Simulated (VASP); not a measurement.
# ZnO (P6_3mc): a series in biaxial strain in the (0001) plane

Wanted: the response of ZnO to biaxial strain in the (0001) plane, as a table, with a fit that predicts a row left out.

Method: LDA; plane waves and PAW (Zn, O), in the first sound run; inputs show where later runs differ, in VASP 6.6.1.

### Step 1. Set-up

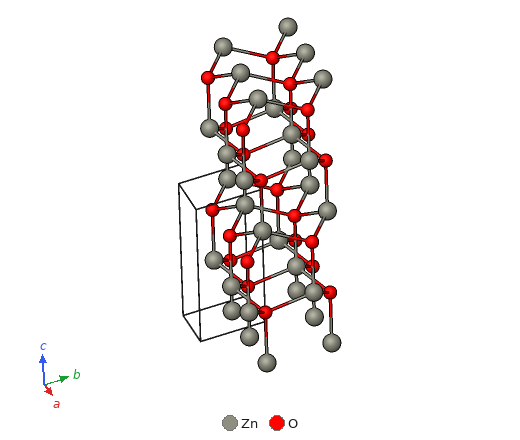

Start, viewed slightly off an axis; zinc grey, oxygen red. 3×2×2 cells are drawn. Some periodic images of atoms are drawn too.

As a file:

```cif
data_structure
_symmetry_space_group_name_H-M 'P 1'
_symmetry_Int_Tables_number 1
_cell_length_a 3.2500
_cell_length_b 3.2500
_cell_length_c 5.2070
_cell_angle_alpha 90.000
_cell_angle_beta 90.000
_cell_angle_gamma 120.000
_cell_volume 47.63
loop_
_atom_site_label
_atom_site_type_symbol
_atom_site_fract_x
_atom_site_fract_y
_atom_site_fract_z
_atom_site_occupancy
Zn1 Zn 0.33333 0.66667 0.00000 1
Zn2 Zn 0.66667 0.33333 0.50000 1
O3 O 0.33333 0.66667 0.38200 1
O4 O 0.66667 0.33333 0.88200 1
```

### Step 2. Relax the crystal, LDA

The series starts from the cell that this level prefers, so that zero strain is near zero stress.

This step took 2 runs in a row; the last is shown.

Level: LDA; plane waves and PAW (Zn, O).

The input, INCAR:

```
SYSTEM = ZnO
PREC = Accurate
ENCUT = 600
EDIFF = 1E-07
NELM = 120
ISMEAR = 0
SIGMA = 0.02
LREAL = .FALSE.
ALGO = Normal
GGA = CA
NBANDS = 24
LASPH = .TRUE.
LORBIT = 11
LWAVE = .FALSE.
LCHARG = .FALSE.
KPAR = 16
IBRION = 2
NSW = 40
ISIF = 3
EDIFFG = -0.005
POTIM = 0.4
```

The input, POSCAR:

```
ZnO
1.0
    3.1937689529      0.0000000000      0.0000000000
   -1.5968844764      2.7658850467      0.0000000000
    0.0000000000      0.0000000000      5.1629500722
Zn O
2 2
Direct
    0.3333333333      0.6666666667      0.0017855574
    0.6666666667      0.3333333333      0.5017855574
    0.3333333333      0.6666666667      0.3802144426
    0.6666666667      0.3333333333      0.8802144426
```

The input, KPOINTS:

```
Automatic mesh
0
Gamma
11 11 6
0 0 0
```

The projector-augmented-wave data sets are Zn and O (LDA family, release 64).

Run with:

```bash
mpirun -np 16 vasp_std
```

Log:

```text
[banner, memory and clock lines left out]
running   16 mpi-ranks, on    1 nodes
[...]
|                                                                             |
|           W    W    AA    RRRRR   N    N  II  N    N   GGGG   !!!           |
|           W    W   A  A   R    R  NN   N  II  NN   N  G    G  !!!           |
|           W    W  A    A  R    R  N N  N  II  N N  N  G       !!!           |
|           W WW W  AAAAAA  RRRRR   N  N N  II  N  N N  G  GGG   !            |
|           WW  WW  A    A  R   R   N   NN  II  N   NN  G    G                |
|           W    W  A    A  R    R  N    N  II  N    N   GGGG   !!!           |
|                                                                             |
|     For optimal performance we recommend to set                             |
|       NCORE = 2 up to number-of-cores-per-socket                            |
|     NCORE specifies how many cores store one orbital (NPAR=cpu/NCORE).      |
|     This setting can greatly improve the performance of VASP for DFT.       |
[...]
|     Unfortunately you need to use the default for GW and RPA                |
|     calculations (for HF NCORE is supported but not extensively tested      |
|     yet).                                                                   |
|                                                                             |

 LDA part: xc-table for (Slater(with rela. corr.)+CA(PZ))
 , standard interpolation
 POSCAR, INCAR and KPOINTS ok, starting setup
[...]
entering main loop
       N       E                     dE             d eps       ncg     rms          rms(c)
DAV:   1     0.300389963719E+03    0.30039E+03   -0.20316E+04  3112   0.244E+03
DAV:   2     0.551037235299E+01   -0.29488E+03   -0.27867E+03  3296   0.458E+02
DAV:   3    -0.237501579140E+02   -0.29261E+02   -0.29021E+02  3568   0.148E+02
DAV:   4    -0.242331356595E+02   -0.48298E+00   -0.48271E+00  3496   0.198E+01
[...]
DAV:  14    -0.211634116033E+02    0.22513E-05   -0.38094E-06  4192   0.214E-02    0.316E-03
DAV:  15    -0.211634115627E+02    0.40593E-07   -0.11238E-06  3216   0.879E-03    0.885E-04
DAV:  16    -0.211634115590E+02    0.37135E-08   -0.87151E-09  1680   0.105E-03
   1 F= -.21163412E+02 E0= -.21163412E+02  d E =-.211634E+02
[...]
reached required accuracy - stopping structural energy minimisation
```

Run time: 6.4 s. Hardware: 16 MPI ranks of Intel Xeon 6975P-C (Granite Rapids), shared host; peak memory 3.4 GiB; 63 s of CPU time.

Lines that name or quote the potential files are left out of all logs, and their timing lines are given in words.

Parts of OUTCAR (step 2):

```text
  Total        0.0133978      0.0133978      0.0193903      0.0000000     -0.0000000     -0.0000000
  in kB        0.4706628      0.4706628      0.6811748      0.0000000     -0.0000000     -0.0000000
  external PRESSURE =       0.5408335 kB  Pullay stress =       0.0000000 kB

 POSITION                                       TOTAL-FORCE (eV/Angst)
 -----------------------------------------------------------------------------------
     -0.00000      1.84392      0.00922        -0.000000      0.000000      0.000088
      1.59688      0.92196      2.59069         0.000000     -0.000000      0.000088
     -0.00000      1.84392      1.96303         0.000000      0.000000     -0.000088
      1.59688      0.92196      4.54450         0.000000     -0.000000     -0.000088
 -----------------------------------------------------------------------------------
    total drift:                               -0.000000     -0.000000     -0.001111

  FREE ENERGIE OF THE ION-ELECTRON SYSTEM (eV)
  ---------------------------------------------------
  free  energy   TOTEN  =       -21.1634115590 eV

  energy  without entropy=      -21.1634115590  energy(sigma->0) =      -21.16341156

 reached required accuracy - stopping structural energy minimisation

[... 3 further parts left out ...]
[key lines of the parts left out:]
E-fermi :   1.4355
```

This run gave:

```
energy(sigma→0) of the program : -21.1634 eV
stress, compression positive   : xx, yy, zz 0.05, 0.05, 0.07 GPa
volume                         : 45.607 Å³
ionic steps                    : 1
```

### Step 3. Strain along the normal, LDA

One member in full: the plane is strained by -0.5 %, and the strain along the normal is moved by secant steps until the normal stress is under 0.012 GPa or five steps are spent; the atoms relax at each step.

This step took 5 runs, each at a new trial strain with the atoms of the one before; the last is shown.

Level: LDA; plane waves and PAW (Zn, O).

Changes to INCAR since step 2:

```diff
@@ -15,7 +15,7 @@
 LCHARG = .FALSE.
-KPAR = 16
-IBRION = 2
-NSW = 40
-ISIF = 3
-EDIFFG = -0.005
-POTIM = 0.4
+KPAR = 4
+IBRION = 1
+NSW = 25
+ISIF = 2
+EDIFFG = -0.004
+POTIM = 0.3
```

The input, POSCAR:

```
ZnO
1.0
    3.1778001080      0.0000000000      0.0000000000
   -1.5889000540      2.7520556210      0.0000000000
    0.0000000000      0.0000000000      5.1915408190
Zn O
2 2
Direct
    0.3333333333      0.6666666667      0.0032202537
    0.6666666667      0.3333333333      0.5032202537
    0.3333333333      0.6666666667      0.3787797463
    0.6666666667      0.3333333333      0.8787797463
```

KPOINTS is that of step 2.

Run with:

```bash
mpirun -np 4 vasp_std
```

Log:

```text
[banner, memory and clock lines left out]
running    4 mpi-ranks, on    1 nodes
[...]
LDA part: xc-table for (Slater(with rela. corr.)+CA(PZ))
 , standard interpolation
 POSCAR, INCAR and KPOINTS ok, starting setup
[...]
entering main loop
       N       E                     dE             d eps       ncg     rms          rms(c)
DAV:   1     0.300791273916E+03    0.30079E+03   -0.20286E+04  3112   0.245E+03
DAV:   2     0.555442614572E+01   -0.29524E+03   -0.28089E+03  3280   0.458E+02
DAV:   3    -0.237576991565E+02   -0.29312E+02   -0.29075E+02  3608   0.148E+02
DAV:   4    -0.242350970291E+02   -0.47740E+00   -0.47713E+00  3512   0.198E+01
[...]
DAV:  13    -0.211612224824E+02   -0.15534E-05   -0.50973E-06  4808   0.676E-02    0.120E-02
DAV:  14    -0.211612203181E+02    0.21644E-05   -0.37713E-06  4584   0.225E-02    0.299E-03
DAV:  15    -0.211612202836E+02    0.34467E-07   -0.80388E-07  3208   0.702E-03
   1 F= -.21161220E+02 E0= -.21161220E+02  d E =-.211612E+02
 BRION: g(F)=  0.100E-05 g(S)=  0.000E+00
 reached required accuracy - stopping structural energy minimisation
```

The job ended after 16 s (4 MPI ranks; peak memory 0.78 GiB).

Parts of OUTCAR (step 3):

```text
  Total        0.3223599      0.3223599     -0.0031320      0.0000000     -0.0000000      0.0000000
  in kB       11.3755267     11.3755267     -0.1105221      0.0000000     -0.0000000      0.0000000
  external PRESSURE =       7.5468438 kB  Pullay stress =       0.0000000 kB

 POSITION                                       TOTAL-FORCE (eV/Angst)
 -----------------------------------------------------------------------------------
     -0.00000      1.83470      0.01672         0.000000      0.000000     -0.002938
      1.58890      0.91735      2.61249        -0.000000     -0.000000     -0.002938
     -0.00000      1.83470      1.96645         0.000000      0.000000      0.002938
      1.58890      0.91735      4.56222        -0.000000      0.000000      0.002938
 -----------------------------------------------------------------------------------
    total drift:                               -0.000000     -0.000000     -0.002543

  FREE ENERGIE OF THE ION-ELECTRON SYSTEM (eV)
  ---------------------------------------------------
  free  energy   TOTEN  =       -21.1612202836 eV

  energy  without entropy=      -21.1612202836  energy(sigma->0) =      -21.16122028

[... 2 parts as in an earlier step ...]

[... 2 further parts left out ...]
[key lines of the parts left out:]
E-fermi :   1.4820
```

Read from the output:

- energy(sigma→0) of the program: -21.1612 eV
- stress, compression positive: xx, yy, zz 1.14, 1.14, -0.01 GPa
- ionic steps: 1

### Step 4. Band edges, TB-mBJ with spin-orbit coupling

Short lines in KPOINTS_OPT sample the zone centre along and across the axis, for masses, and the other valleys.

Level: TB-mBJ, spin-orbit coupling; plane waves and PAW (Zn, O).

The input, INCAR:

```
SYSTEM = ZnO
PREC = Accurate
ENCUT = 600
EDIFF = 1E-06
NELM = 150
ISMEAR = 0
SIGMA = 0.02
LREAL = .FALSE.
ALGO = Normal
METAGGA = MBJ
LASPH = .TRUE.
LNONCOLLINEAR = .TRUE.
MAGMOM = 0 0 0 0 0 0 0 0 0 0 0 0
NBANDS = 46
GGA_COMPAT = .FALSE.
LSORBIT = .TRUE.
LWAVE = .FALSE.
LCHARG = .FALSE.
KPAR = 4
```

POSCAR is that of step 3.

The input, KPOINTS:

```
Automatic mesh
0
Gamma
9 9 5
0 0 0
```

The input, KPOINTS_OPT:

```
Line mode
6
Line-mode
Reciprocal
  0.00000000   0.00000000   0.00000000
  0.00000000   0.00000000   0.04131297

  0.00000000   0.00000000   0.00000000
 -0.02528813   0.01264406   0.00000000

  0.50000000   0.00000000   0.00000000
  0.50000000   0.00000000   0.50000000

  0.33333333   0.33333333   0.00000000
  0.33333333   0.33333333   0.50000000
```

Run with:

```bash
mpirun -np 4 vasp_ncl
```

Log:

```text
[banner, memory and clock lines left out]
running    4 mpi-ranks, on    1 nodes
[...]
|                                                                             |
|               ----> ADVICE to this user running VASP <----                  |
|                                                                             |
|     You enforced a specific xc type in the INCAR file but a different       |
|     [... a line on the potential file left out ...]
|     I HOPE YOU KNOW WHAT YOU ARE DOING!                                     |
|                                                                             |

 LDA part: xc-table for (None), standard interpolation
 POSCAR, INCAR and KPOINTS ok, starting setup
[...]
entering main loop
       N       E                     dE             d eps       ncg     rms          rms(c)
DAV:   1     0.367579523592E+03    0.36758E+03   -0.18629E+04  5536   0.250E+03
DAV:   2     0.101214645352E+02   -0.35746E+03   -0.33750E+03  5560   0.562E+02
DAV:   3    -0.527923692153E+02   -0.62914E+02   -0.61563E+02  5946   0.218E+02
DAV:   4    -0.561720181358E+02   -0.33796E+01   -0.33539E+01  6410   0.517E+01
[...]
DAV:  50    -0.484954640418E+02   -0.17630E-05   -0.69259E-12  2838   0.266E-05    0.142E-05
DAV:  51    -0.484954594968E+02    0.45449E-05   -0.41798E-12  2814   0.273E-05    0.682E-06
DAV:  52    -0.484954594886E+02    0.82819E-08   -0.17965E-12  2832   0.154E-05
   1 F= -.48495459E+02 E0= -.48495459E+02  d E =-.317917E-14  mag=    -0.0000     0.0000    -0.0000
 Start KPOINTS_OPT (optional k-point list driver)
k-point batch [1-24\24]
       N       E                     dE             ncg
DAV:   1     0.885170293942E+04   -0.10232E+05     2216
DAV:   2     0.204185031574E+02   -0.88313E+04     2296
DAV:   3    -0.129866177136E+04   -0.13191E+04     2390
DAV:   4    -0.135327490239E+04   -0.54613E+02     2458
DAV:   5    -0.135369737409E+04   -0.42247E+00     2472
DAV:   6    -0.135370174247E+04   -0.43684E-02     2460
DAV:   7    -0.135370181113E+04   -0.68659E-04     2476
DAV:   8    -0.135370181234E+04   -0.12134E-05     1796
DAV:   9    -0.135370181245E+04   -0.10325E-06     1572
```

The job ended after 7.2 min (4 MPI ranks; peak memory 2.4 GiB).

OUTCAR, selected parts (step 4):

```text
  LATTYP: Found a hexagonal cell.
 ALAT       =     3.1778001080
 C/A-ratio  =     1.6336901764

 Subroutine GETGRP returns: Found 12 space group operations
 (whereof  6 operations were pure point group operations)

The static configuration has the point symmetry C_3v.
 The point group associated with its full space group is C_6v.

 Found     60 irreducible k-points:

   k-points           NKPTS =     60   k-points in BZ     NKDIM =     60   number of bands    NBANDS=     46

   dimension x,y,z NGX =    28 NGY =   28 NGZ =   42
   dimension x,y,z NGXF=    56 NGYF=   56 NGZF=   84

   ENCUT  =  600.0 eV  44.10 Ry    6.64 a.u.   6.35  6.35 10.37*2*pi/ulx,y,z

   NELECT =      36.0000    total number of electrons

 E-fermi :   3.3522

 k-point     1 :       0.0000    0.0000    0.0000
  band No.  band energies     occupation
    ...
     32       3.1204      1.00000
     33       3.2026      1.00000
     34       3.2026      1.00000
     35       3.2565      1.00000
     36       3.2565      1.00000
     37       5.8197      0.00000
     38       5.8197      0.00000
     39      10.6559      0.00000
     40      10.6559      0.00000
     41      13.1820      0.00000
    ...

 k-point     2 :       0.1111    0.0000    0.0000
  band No.  band energies     occupation
    ...
     32       2.7979      1.00000
     33       3.0345      1.00000
     34       3.0603      1.00000
     35       3.1470      1.00000
     36       3.1585      1.00000
     37       6.4360      0.00000
     38       6.4381      0.00000
     39      11.1441      0.00000
     40      11.1559      0.00000
     41      13.1591      0.00000
    ...

  Total     -224.7216870   -224.7216869   -225.1948653      0.0000000      0.0000000     -0.0000000
  in kB    -7930.0424716  -7930.0424677  -7946.7401219      0.0000000      0.0000000     -0.0000000
  external PRESSURE =   -7935.6083537 kB  Pullay stress =       0.0000000 kB

 POSITION                                       TOTAL-FORCE (eV/Angst)
 -----------------------------------------------------------------------------------
     -0.00000      1.83470      0.01672         0.000000      0.000000      0.046930
      1.58890      0.91735      2.61249         0.000000     -0.000000      0.046930
     -0.00000      1.83470      1.96645         0.000000     -0.000000     -0.046930
      1.58890      0.91735      4.56222        -0.000000     -0.000000     -0.046930
 -----------------------------------------------------------------------------------
    total drift:                               -0.000000      0.000000      0.254173

  FREE ENERGIE OF THE ION-ELECTRON SYSTEM (eV)
  ---------------------------------------------------
  free  energy   TOTEN  =       -48.4954594886 eV

  energy  without entropy=      -48.4954594886  energy(sigma->0) =      -48.49545949

 Spin-Orbit-Coupling matrix elements
 Ion:    1  E_soc:     -0.0066523
 Ion:    2  E_soc:     -0.0066523
 Ion:    3  E_soc:     -0.0001901
 Ion:    4  E_soc:     -0.0001901

[... 1 part as in an earlier step ...]

[... 7 further parts left out ...]
```

### Step 5. Band edges, r2SCAN

Short lines in KPOINTS_OPT sample the zone centre along and across the axis, for masses, and the other valleys.

Level: r2SCAN; plane waves and PAW (Zn, O).

The input, INCAR:

```
SYSTEM = ZnO
PREC = Accurate
ENCUT = 600
EDIFF = 1E-06
NELM = 100
ISMEAR = 0
SIGMA = 0.02
LREAL = .FALSE.
ALGO = Normal
METAGGA = R2SCAN
LASPH = .TRUE.
NBANDS = 23
LWAVE = .FALSE.
LCHARG = .FALSE.
KPAR = 4
```

POSCAR is that of step 4.

KPOINTS is that of step 4.

KPOINTS_OPT is that of step 4.

Run with:

```bash
mpirun -np 4 vasp_std
```

Log:

```text
[banner, memory and clock lines left out]
running    4 mpi-ranks, on    1 nodes
[...]
[... a notice as in an earlier step ...]

 LDA part: xc-table for (None), standard interpolation
 POSCAR, INCAR and KPOINTS ok, starting setup
[...]
entering main loop
       N       E                     dE             d eps       ncg     rms          rms(c)
DAV:   1     0.267975899798E+02    0.26798E+02   -0.21014E+04  1664   0.262E+03
DAV:   2    -0.274717106874E+03   -0.30151E+03   -0.28693E+03  1775   0.480E+02
DAV:   3    -0.305159309361E+03   -0.30442E+02   -0.30227E+02  1964   0.158E+02
DAV:   4    -0.305676232481E+03   -0.51692E+00   -0.51653E+00  1866   0.216E+01
[...]
DAV:  13    -0.295264435577E+03    0.19743E-04   -0.17187E-04  2286   0.186E-01    0.124E-02
DAV:  14    -0.295264436325E+03   -0.74804E-06   -0.15557E-05  2405   0.802E-02    0.155E-02
DAV:  15    -0.295264436662E+03   -0.33627E-06   -0.54586E-06  1859   0.242E-02
   1 F= -.29526444E+03 E0= -.29526444E+03  d E =-.128211E-17
 Start KPOINTS_OPT (optional k-point list driver)
k-point batch [1-24\24]
       N       E                     dE             ncg
DAV:   1     0.459007969355E+04   -0.15583E+05     1104
DAV:   2    -0.241048065171E+04   -0.70006E+04     1202
DAV:   3    -0.306115088029E+04   -0.65067E+03     1314
DAV:   4    -0.307115669314E+04   -0.10006E+02     1314
DAV:   5    -0.307121321273E+04   -0.56520E-01     1237
DAV:   6    -0.307121379876E+04   -0.58602E-03     1335
DAV:   7    -0.307121380700E+04   -0.82407E-05     1228
DAV:   8    -0.307121380712E+04   -0.11970E-06      895
```

Run time: 44 s. Hardware: 4 MPI ranks; peak memory 0.9 GiB; 2 min of CPU time.

OUTCAR, selected parts (step 5):

```text
  Total        2.1119647      2.1119647      1.7583659      0.0000000      0.0000000      0.0000000
  in kB       74.5276077     74.5276076     62.0497137      0.0000000      0.0000000      0.0000000
  external PRESSURE =      70.3683097 kB  Pullay stress =       0.0000000 kB

 POSITION                                       TOTAL-FORCE (eV/Angst)
 -----------------------------------------------------------------------------------
     -0.00000      1.83470      0.01672         0.000000     -0.000000      0.002753
      1.58890      0.91735      2.61249        -0.000000      0.000000      0.002753
     -0.00000      1.83470      1.96645        -0.000000     -0.000000     -0.002753
      1.58890      0.91735      4.56222        -0.000000     -0.000000     -0.002753
 -----------------------------------------------------------------------------------
    total drift:                               -0.000000     -0.000000      0.010226

  FREE ENERGIE OF THE ION-ELECTRON SYSTEM (eV)
  ---------------------------------------------------
  free  energy   TOTEN  =      -295.2644366615 eV

  energy  without entropy=     -295.2644366615  energy(sigma->0) =     -295.26443666

[... 1 part as in an earlier step ...]

[... 2 further parts left out ...]
[key lines of the parts left out:]
E-fermi :   1.5233
```

Numbers from this step:

* energy(sigma→0) of the program: -295.2644 eV
* stress, compression positive: xx, yy, zz 7.45, 7.45, 6.20 GPa

The run ends at a pressure of 7.04 GPa, with forces up to 0.0028 eV/Å.

(Continued in part 2 of 2.)

[Lines on the potential files, build, host, timing and source positions are cut from VASP's logs without a mark.]

[Logs are printed without paths, hosts, clocks, repeated set-up lines and the standing remarks that a program may print on its own settings, such as how far it seeks lower states.]

[Hosts, paths, dates, database ids (printed as entryN), source tags and the programs' standing remarks are cut or masked in the printed files.]

[In band tables of VASP the shares of atoms and orbitals are scaled to a sum of 1 inside the atoms' spheres.]
